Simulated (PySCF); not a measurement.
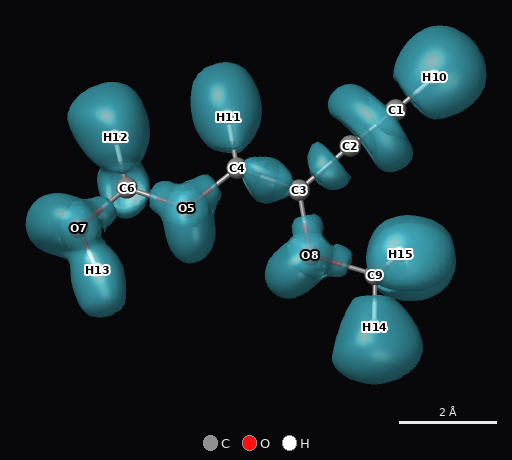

Figure. C$_{6}$H$_{7}$O$_{3}$ (SMILES C#C/C(=C/O[CH]O)OC) (doublet). Isosurface of the electron localisation function at 0.75 (cyan), seen across its widest extent. Only the valence region is drawn (cores and ρ < 0.01 e/Å³ removed).

Geometry: GFN2-xTB.

These are results of UKS B3LYP, pcH-1 on C H O, non-relativistic, mean-field spin-orbit, GIAO (PySCF), not measurements.

```xyz
16

C    -2.5514    1.8074   -0.1322
C    -1.5840    1.0912   -0.0701
C    -0.4937    0.2093    0.0131
C     0.7690    0.6856   -0.1802
O     1.8428   -0.1182   -0.1232
C     3.0857    0.3784   -0.1177
O     4.0838   -0.5109   -0.3763
O    -0.6796   -1.1285    0.2722
C    -2.0061   -1.5526    0.4514
H    -3.3705    2.4591   -0.1923
H     0.9290    1.7377   -0.3725
H     3.2820    1.3918   -0.4313
H     3.7280   -1.4007   -0.2560
H    -1.9534   -2.6230    0.6440
H    -2.6123   -1.3693   -0.4425
H    -2.4771   -1.0484    1.3019
```

### Identify the bonds, lone pairs and shells in this picture.

The ELF exceeds this value in three regions between bonded C–C atoms (shared pairs), six regions around hydrogen nuclei, two regions on O in which the atom's valence shell and bonds are merged and one joined region spread over several atoms (H, O), in which their bonds and any lone pairs are merged.

Values along some short contacts:
C–C (1.21 Å): the ELF peaks at about 0.85 between the atoms: a short, multiple covalent bond. C–O (1.34 Å): the ELF peaks at about 0.90 between the atoms (a shared but strongly polarised pair).

Timing: the PySCF run behind this (16 atoms in its input) needed 1.7 min on one thread of Arm Neoverse V2, with a peak memory of 0.97 GiB. The host was shared with other jobs.
